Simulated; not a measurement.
# Geometry relaxation of Ga

Ga (1 atom in the cell), computed with DFT, PBE, PAW with the program's earlier generated frozen-core files (soft_1), scalar-relativistic, PAW set soft_1, no spin polarisation.

The structure was built on a prototype by a generator; it need not be a known phase. It belongs to a series of runs on one base structure; here: cell and atoms relaxed from a first guess. Figures and captions count atoms from 1; the log counts them from 0 in places.

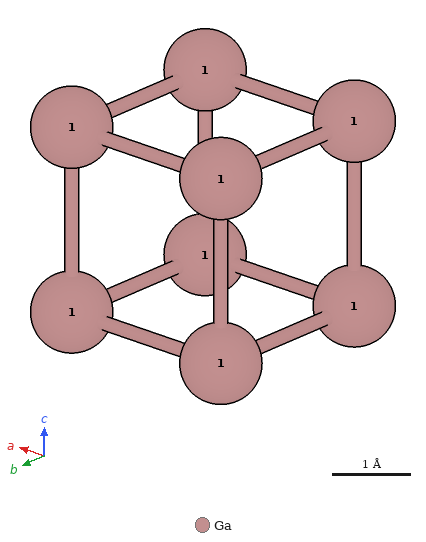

*The input geometry (ball-and-stick view of the cell of the calculation, seen at an oblique angle; atoms are numbered from 1 in the order of the input). An atom can appear more than once, as a periodic image.*

Near neighbours in the periodic cell (some may lie outside the picture): Ga has 6 Ga at 2.57 Å.

### Input file
```yaml
crystal:
  lattice:
    - [2.567451756, 0.0, 0.0]
    - [0.0, 2.567451756, 0.0]
    - [0.0, 0.0, 2.567451756]
  atoms:
    - { symbol: Ga, position: [0.0, 0.0, 0.0] }
kpoints:
  mp_grid: { grid: [16, 16, 16] }
scf:
  occupations: { method: fermi_dirac, width: 0.08 }
hamiltonian:
  xc: pbe
  pseudopotentials: { kind: paw, paw: { folder: soft_1 } }
output:
  forces: true
  stress: true
relax:
  f_tol: 0.005
  max_steps: 80
  cell: {}
```

Hardware: 1 thread of Arm Neoverse V1, 24 GiB of memory available, shared host.

Launch command:
```bash
dft run input.yaml --threads 1 --pin off --max-ram 2048MiB --backend cpu --events-out ev --progress --plain --runs-dir out
```

### The program's output
```
Engine: dft, aarch64-unknown-linux-gnu
Pseudopotentials: kind: paw
Pseudopotential: Ga, paw, valence charge 13, recommended cutoff 420 eV (normal), [file]
Functional definition: PBE
  parameter kappa = 0.804
  parameter beta = 0.06672455060314922
  exchange = pbe_x(kappa = kappa, mu = beta*pi^2/3)
  correlation = pbe_c(beta = beta)
Crystal: 1 atoms, lattice volume = 16.924 Å³
Basis set: ecut = 420 eV, 341 PW (Γ), exchange–correlation on 36×36×36 points (8 copies of the dense FFT grid, shifted against one another)
Bands: 11, of which v1, the nominal top of the filled ones, is band 7 counted from 1 (6 counted from 0)
Symmetry: 48 space group operations
Space group: Pm-3m (ITA 221), of the structure as read, at distance tolerance 2.6e-5 Å
k-points: 165 of 4096
Non-local potential: Ga, projectors of the file, l = 0: 2, l = 1: 2, l = 2: 3, l = 3: 1
PAW form: soft (Blöchl's): semilocal exchange-correlation on the pseudo side does not see the compensation charge
PAW one-centre angular grid: Ga, 590 points (default); XC on 64 Gauss nodes
Initial density: superposition of atomic densities (chi_scale 0.1, normalization cell)
Initial wavefunctions: pseudopotential atomic-orbital guess
Functional: x = pbe(κ = 0.804, μ = 0.2195149727645171), c = pbe(β = 0.06672455060314922)
SCF iter   1: F=—  HF=-3782.850806 eV  |F-HF|=—  |Δ(HF+E_count)|=         —  Δρ=2.51e-2  dr2=7.14e-2  ethr=3.10e-3  ⟨swp⟩=5.2  Hψ=10000  notcnv=0
preconditioner: auto → none  [metal: Δε(μ)=0.033 eV  Ē_g=22.243 eV  σ=0.080 eV  W_gap=0.10  n_scr=6 (ndim 8)  ℏωp=32.5 eV  f_vac=0.000  D(μ)=0.41/eV (n_scr^D=0)  sad-step TF]
SCF iter   2: F=—  HF=-3782.836324 eV  |F-HF|=—  |Δ(HF+E_count)|=   1.45e-2  Δρ=1.75e-2  dr2=1.94e-2  ethr=5.49e-4  ⟨swp⟩=2.9  Hψ=4816  notcnv=0  defer=41
SCF iter   3: F=—  HF=-3782.841105 eV  |F-HF|=—  |Δ(HF+E_count)|=   4.78e-3  Δρ=5.89e-3  dr2=2.73e-3  ethr=1.50e-4  ⟨swp⟩=2.0  Hψ=3358  notcnv=0  defer=41
SCF iter   4: F=—  HF=-3782.842653 eV  |F-HF|=—  |Δ(HF+E_count)|=   1.55e-3  Δρ=4.28e-4  dr2=1.16e-5  ethr=2.10e-5  ⟨swp⟩=2.1  Hψ=3452  notcnv=0  defer=41
SCF iter   5: F=—  HF=-3782.842668 eV  |F-HF|=—  |Δ(HF+E_count)|=   1.55e-5  Δρ=3.69e-5  dr2=1.57e-7  ethr=8.93e-8  ⟨swp⟩=2.0  Hψ=3281  notcnv=0  defer=40
SCF iter   6: F=-3782.842644 eV  HF=-3782.842644 eV  |F-HF|=2.46e-11  |Δ(HF+E_count)|=   2.45e-5  Δρ=4.21e-6  dr2=1.46e-9  ethr=7.69e-10  ⟨swp⟩=4.0  Hψ=5480  notcnv=0
SCF 1 converged in 6 iterations: F = -3782.842644 eV  dr2 = 1.46e-9
  greatest PAW one-centre occupation: 0.994 electrons in one spin orbital (limit 2), on the Ga atom at site 0 (counted from 0), in its partial waves of l = 2
relax step   1: F+E_penalty+E_count = -3782.84264363 eV  Δ(F+E_penalty+E_count) = +0.000e0 eV  max|allowed force component| = 0.000e0 eV/Å  Δτ_max = 0.0000 Å  P = +12.401 GPa  Ω = 16.924 Å³  (6 SCF iters, dr2 threshold 1.00e-7 eV, accepted)
Crystal: 1 atoms, lattice volume = 18.903 Å³
Basis set: ecut = 420 eV, 365 PW (Γ), exchange–correlation on 36×36×36 points (8 copies of the dense FFT grid, shifted against one another)
Initial density: handed on by an earlier stage of this run
Initial wavefunctions: those handed on with the density
iter 1 solved again at ethr=8.94e-6 eV; its pass at ethr=3.10e-3 eV (dr2=1.16e-3 eV) is discarded
SCF iter   1: F=—  HF=-3782.933711 eV  |F-HF|=—  |Δ(HF+E_count)|=         —  Δρ=3.06e-3  dr2=1.21e-3  ethr=8.94e-6  ⟨swp⟩=2.0  Hψ=16991  notcnv=0
preconditioner: auto → none  [metal: Δε(μ)=0.085 eV  Ē_g=22.026 eV  σ=0.080 eV  W_gap=0.25  n_scr=6 (ndim 8)  ℏωp=30.8 eV  f_vac=0.000  D(μ)=0.41/eV (n_scr^D=0)]
SCF iter   2: F=—  HF=-3782.933937 eV  |F-HF|=—  |Δ(HF+E_count)|=   2.26e-4  Δρ=1.93e-3  dr2=2.36e-4  ethr=8.94e-6  ⟨swp⟩=2.0  Hψ=2876  notcnv=0
SCF iter   3: F=—  HF=-3782.934068 eV  |F-HF|=—  |Δ(HF+E_count)|=   1.31e-4  Δρ=7.32e-4  dr2=4.65e-5  ethr=1.81e-6  ⟨swp⟩=2.0  Hψ=2640  notcnv=0
SCF iter   4: F=—  HF=-3782.934080 eV  |F-HF|=—  |Δ(HF+E_count)|=   1.18e-5  Δρ=6.23e-5  dr2=4.91e-7  ethr=3.58e-7  ⟨swp⟩=2.9  Hψ=2807  notcnv=0
SCF iter   5: F=-3782.934080 eV  HF=-3782.934080 eV  |F-HF|=7.31e-9  |Δ(HF+E_count)|=   1.29e-7  Δρ=5.21e-6  dr2=3.24e-9  ethr=7.69e-10  ⟨swp⟩=4.9  Hψ=5888  notcnv=0
SCF 2 converged in 5 iterations: F = -3782.934080 eV  dr2 = 3.24e-9
relax step   2: F+E_penalty+E_count = -3782.93408004 eV  Δ(F+E_penalty+E_count) = -9.144e-2 eV  max|allowed force component| = 0.000e0 eV/Å  Δτ_max = 0.0000 Å  P = +3.368 GPa  Ω = 18.903 Å³  energy of the carried Pulay correction = -5.787e-4 eV  (5 SCF iters, dr2 threshold 1.00e-7 eV, accepted)
Crystal: 1 atoms, lattice volume = 19.764 Å³
Basis set: ecut = 420 eV, 389 PW (Γ), exchange–correlation on 36×36×36 points (8 copies of the dense FFT grid, shifted against one another)
iter 1 solved again at ethr=1.15e-6 eV; its pass at ethr=3.10e-3 eV (dr2=1.50e-4 eV) is discarded
SCF iter   1: F=—  HF=-3782.944670 eV  |F-HF|=—  |Δ(HF+E_count)|=         —  Δρ=1.13e-3  dr2=1.59e-4  ethr=1.15e-6  ⟨swp⟩=2.0  Hψ=16728  notcnv=0
preconditioner: auto → none  [metal: Δε(μ)=0.090 eV  Ē_g=21.659 eV  σ=0.080 eV  W_gap=0.26  n_scr=6 (ndim 8)  ℏωp=30.1 eV  f_vac=0.000  D(μ)=0.43/eV (n_scr^D=0)]
SCF iter   2: F=—  HF=-3782.944698 eV  |F-HF|=—  |Δ(HF+E_count)|=   2.80e-5  Δρ=7.20e-4  dr2=3.43e-5  ethr=1.15e-6  ⟨swp⟩=2.1  Hψ=2872  notcnv=0
SCF iter   3: F=—  HF=-3782.944683 eV  |F-HF|=—  |Δ(HF+E_count)|=   1.50e-5  Δρ=2.43e-4  dr2=5.70e-6  ethr=2.64e-7  ⟨swp⟩=2.0  Hψ=2641  notcnv=0
SCF iter   4: F=-3782.944688 eV  HF=-3782.944688 eV  |F-HF|=1.19e-8  |Δ(HF+E_count)|=   4.54e-6  Δρ=1.66e-5  dr2=5.37e-8  ethr=7.69e-10  ⟨swp⟩=3.6  Hψ=7734  notcnv=0
SCF 3 converged in 4 iterations: F = -3782.944688 eV  dr2 = 5.37e-8
relax step   3: F+E_penalty+E_count = -3782.94468758 eV  Δ(F+E_penalty+E_count) = -1.061e-2 eV  max|allowed force component| = 0.000e0 eV/Å  Δτ_max = 0.0000 Å  P = +0.779 GPa  Ω = 19.764 Å³  energy of the carried Pulay correction = -8.106e-4 eV  (4 SCF iters, dr2 threshold 1.00e-7 eV, accepted)
Crystal: 1 atoms, lattice volume = 20.069 Å³
iter 1 solved again at ethr=2.01e-7 eV; its pass at ethr=3.10e-3 eV (dr2=2.62e-5 eV) is discarded
SCF iter   1: F=—  HF=-3782.945376 eV  |F-HF|=—  |Δ(HF+E_count)|=         —  Δρ=4.04e-4  dr2=1.92e-5  ethr=2.01e-7  ⟨swp⟩=3.1  Hψ=16310  notcnv=0
preconditioner: auto → none  [metal: Δε(μ)=0.087 eV  Ē_g=21.536 eV  σ=0.080 eV  W_gap=0.25  n_scr=6 (ndim 8)  ℏωp=29.9 eV  f_vac=0.000  D(μ)=0.45/eV (n_scr^D=0)]
SCF iter   2: F=—  HF=-3782.945351 eV  |F-HF|=—  |Δ(HF+E_count)|=   2.45e-5  Δρ=2.62e-4  dr2=4.54e-6  ethr=1.48e-7  ⟨swp⟩=2.3  Hψ=2872  notcnv=0
SCF iter   3: F=—  HF=-3782.945353 eV  |F-HF|=—  |Δ(HF+E_count)|=   2.12e-6  Δρ=7.85e-5  dr2=6.40e-7  ethr=3.49e-8  ⟨swp⟩=2.0  Hψ=2640  notcnv=0
SCF iter   4: F=-3782.945354 eV  HF=-3782.945354 eV  |F-HF|=4.90e-10  |Δ(HF+E_count)|=   4.21e-7  Δρ=5.10e-6  dr2=6.57e-9  ethr=7.69e-10  ⟨swp⟩=3.2  Hψ=7468  notcnv=0
SCF 4 converged in 4 iterations: F = -3782.945354 eV  dr2 = 6.57e-9
  greatest PAW one-centre occupation: 0.995 electrons in one spin orbital (limit 2), on the Ga atom at site 0 (counted from 0), in its partial waves of l = 2
relax step   4: F+E_penalty+E_count = -3782.94535389 eV  Δ(F+E_penalty+E_count) = -6.663e-4 eV  max|allowed force component| = 0.000e0 eV/Å  Δτ_max = 0.0000 Å  P = +0.017 GPa  Ω = 20.069 Å³  energy of the carried Pulay correction = -8.903e-4 eV  (4 SCF iters, dr2 threshold 1.00e-7 eV, accepted)
Basis set: ecut = 420 eV, 389 PW (Γ), exchange–correlation on 40×40×40 points (8 copies of the dense FFT grid, shifted against one another)
Initial wavefunctions: pseudopotential atomic-orbital guess (no wavefunctions were taken with the density)
iter 1 solved again at ethr=1.99e-7 eV; its pass at ethr=3.10e-3 eV (dr2=2.59e-5 eV) is discarded
SCF iter   1: F=—  HF=-3782.940985 eV  |F-HF|=—  |Δ(HF+E_count)|=         —  Δρ=1.94e-3  dr2=1.89e-5  ethr=1.99e-7  ⟨swp⟩=2.2  Hψ=14449  notcnv=0
preconditioner: auto → none  [metal: Δε(μ)=0.087 eV  Ē_g=21.533 eV  σ=0.080 eV  W_gap=0.25  n_scr=6 (ndim 8)  ℏωp=29.9 eV  f_vac=0.000  D(μ)=0.45/eV (n_scr^D=0)]
SCF iter   2: F=—  HF=-3782.944797 eV  |F-HF|=—  |Δ(HF+E_count)|=   3.81e-3  Δρ=9.77e-4  dr2=5.30e-6  ethr=1.46e-7  ⟨swp⟩=3.0  Hψ=2920  notcnv=0
SCF iter   3: F=—  HF=-3782.945945 eV  |F-HF|=—  |Δ(HF+E_count)|=   1.15e-3  Δρ=1.23e-4  dr2=1.78e-7  ethr=4.07e-8  ⟨swp⟩=2.0  Hψ=2027  notcnv=0
SCF iter   4: F=—  HF=-3782.945963 eV  |F-HF|=—  |Δ(HF+E_count)|=   1.77e-5  Δρ=1.70e-5  dr2=3.39e-8  ethr=1.37e-9  ⟨swp⟩=2.0  Hψ=2887  notcnv=0
SCF iter   5: F=—  HF=-3782.945963 eV  |F-HF|=—  |Δ(HF+E_count)|=   2.97e-8  Δρ=2.72e-6  dr2=9.57e-10  ethr=2.60e-10  ⟨swp⟩=2.0  Hψ=2657  notcnv=0
SCF iter   6: F=—  HF=-3782.945963 eV  |F-HF|=—  |Δ(HF+E_count)|=  2.84e-10  Δρ=3.86e-7  dr2=1.42e-11  ethr=7.36e-12  ⟨swp⟩=2.0  Hψ=2847  notcnv=0
SCF iter   7: F=-3782.945963 eV  HF=-3782.945963 eV  |F-HF|=1.36e-12  |Δ(HF+E_count)|=  8.64e-12  Δρ=5.96e-8  dr2=1.33e-13  ethr=1.00e-12  ⟨swp⟩=4.9  Hψ=6456  notcnv=0
SCF 5 converged in 7 iterations: F = -3782.945963 eV  dr2 = 1.33e-13
relax step   5: F+E_penalty+E_count = -3782.94596286 eV  Δ(F+E_penalty+E_count) = -6.090e-4 eV  max|allowed force component| = 0.000e0 eV/Å  Δτ_max = 0.0000 Å  P = +0.006 GPa  Ω = 20.069 Å³  stress off target by 6.45e-3 GPa  SCF on the basis re-selected at this cell (its energy is not comparable with the rows above)  (7 SCF iters)
```

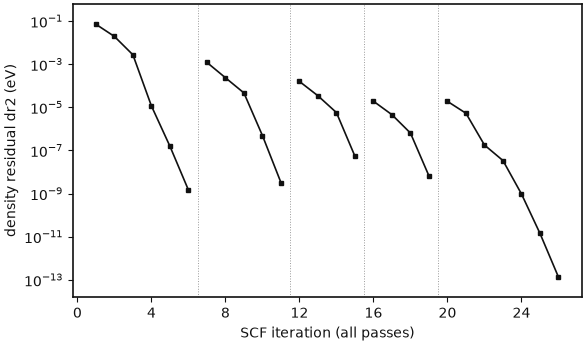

*Convergence of the self-consistent field: density residual dr2 against the SCF iteration. The dotted lines part the SCF passes of the relaxation: geometry steps, rejected trials and re-solves on a re-selected basis.*

The 5 passes take 4 to 7 iterations each, 26 in all.

```
basis re-selected at this cell: Δ(F+E_penalty+E_count) = -6.090e-4 eV, ΔP = -0.010 GPa vs the last step (what re-selecting the basis moved, of the pressure what is left beyond the Pulay correction that the steps carried, after the strain that the cell walked since its last selection, with what the two solves' SCF thresholds leave and, on support functions, any second-order correction that the steps lacked; it is no measure of the basis error at this ecutwfc). The dense FFT grid was sized anew with the basis: this SCF ran on 20×20×20 points, the steps before it on 18×18×18, so part of this shift can come from that change (see relax.cell in the input reference). This SCF's stress stands 6.45e-3 GPa from its target on what of the cell is left free (relax.cell.stress_tol is 5.00e-2 GPa) and its largest allowed force component is 0.00e0 eV/Å (relax.f_tol is 5.00e-3 eV/Å): within both
SCF converged after 7 iterations
Free energy (F): -3782.945963 eV
Harris-Foulkes:  -3782.945963 eV  (|F-HF|=1.36e-12)
Internal energy: -3782.936264 eV  (E = F + TS)
E sigma→0 (E₀):  -3782.941114 eV
Entropy (-TS):   -0.009699 eV (-9.699 meV/atom)
Fermi energy:    8.683882 eV
--- Per-component energies (eV) ---
  E_band       = -47.583089
  E_kinetic    = 110.767613
  E_local      = -1345.446700  (includes V_loc(G=0)·N_el)
  E_nonlocal   = -96.903075
  E_hartree    = 868.260836
  E_xc         = -63.615966
  E_vxc        = -56.157838  (∫ρ·V_xc dr)
  E_paw        = -1985.612273  (= ΣΔE_a)
  E_vpaw       = -396.364532  (= ΣTr[D̂ρ^β])
  E_aug_tail   = -0.000221  (compensation charges beyond the density's cutoff)
  E_ewald      = -1270.386478
  E_smearing   = -0.009699  (= −TS)
  E_closure    = 0.000000  (closes the sum)
  Σ components = -3782.945963   (vs F -3782.945963, Δ=0.00e0)
--- Forces (eV/Å), atoms counted from 1 ---
  atom   1  Ga     0.00000000    -0.00000000    -0.00000000
  max |Σ_I F_I| component: 1.16e-32 eV/Å
--- Stress (GPa, compression-positive) ---
        0.006449       0.000000      -0.000000
        0.000000       0.006449      -0.000000
       -0.000000      -0.000000       0.006449
  P = ⅓ Tr σ = 0.0064 GPa (0.064 kbar)
--- Relaxed structure (4 steps of the walk, 4 accepted, 1 SCFs on fresh bases) ---
  F+E_penalty+E_count = -3782.94596286 eV   max|allowed force component| = 0.000e0 eV/Å   (the final SCF, on the basis selected at the relaxed cell)
  cell:  # Å, volume = 20.0693 Å³
    - [2.7175498444295463, 6.098778157226247e-34, 1.2839532962581567e-34]
    - [6.098778157226247e-34, 2.7175498444295463, -5.135813185032629e-34]
    - [1.2839532962581567e-34, -5.135813185032629e-34, 2.7175498444295463]
  atoms:
    - { symbol: Ga, position: [0.0, 0.0, 0.0] }
```

### Trajectory as extended XYZ (Å, eV, eV/Å), 5 frames, from step=1 to step=5
```
1
Lattice="2.5675 0.0000 0.0000 0.0000 2.5675 0.0000 0.0000 0.0000 2.5675" Properties=species:S:1:pos:R:3:forces:R:3 step=1 energy=-3782.84264 pressure_GPa=12.40
Ga    0.0000    0.0000    0.0000    0.0000   0.0000   0.0000
1
Lattice="2.6639 0.0000 0.0000 0.0000 2.6639 0.0000 0.0000 0.0000 2.6639" Properties=species:S:1:pos:R:3:forces:R:3 step=2 energy=-3782.93408 pressure_GPa=3.37
Ga    0.0000    0.0000    0.0000    0.0000   0.0000   0.0000
1
Lattice="2.7037 0.0000 0.0000 0.0000 2.7037 0.0000 0.0000 0.0000 2.7037" Properties=species:S:1:pos:R:3:forces:R:3 step=3 energy=-3782.94469 pressure_GPa=0.78
Ga    0.0000    0.0000    0.0000    0.0000   0.0000   0.0000
1
Lattice="2.7176 0.0000 0.0000 0.0000 2.7176 0.0000 0.0000 0.0000 2.7176" Properties=species:S:1:pos:R:3:forces:R:3 step=4 energy=-3782.94535 pressure_GPa=0.02
Ga    0.0000    0.0000    0.0000    0.0000   0.0000   0.0000
1
Lattice="2.7176 0.0000 0.0000 0.0000 2.7176 0.0000 0.0000 0.0000 2.7176" Properties=species:S:1:pos:R:3:forces:R:3 step=5 energy=-3782.94596 pressure_GPa=0.01
Ga    0.0000    0.0000    0.0000    0.0000   0.0000   0.0000
```

### Key numbers

| quantity | value |
| --- | --- |
| outcome | converged |
| space group (tolerance 0.01 Å) | Pm-3m (221) |
| electrons treated | 13 |
| free energy | −3782.9460 eV |
| Fermi energy | 8.684 eV |
| pressure | 0.01 GPa |
| final volume | 20.07 Å³ |
| largest force (length of the vector) at the end | under 0.001 eV/Å |
| final cell | a = 2.718 Å, b = 2.718 Å, c = 2.718 Å, α = 90.00°, β = 90.00°, γ = 90.00° |
| wall time | 10 s |
| peak memory | 0.31 GiB |
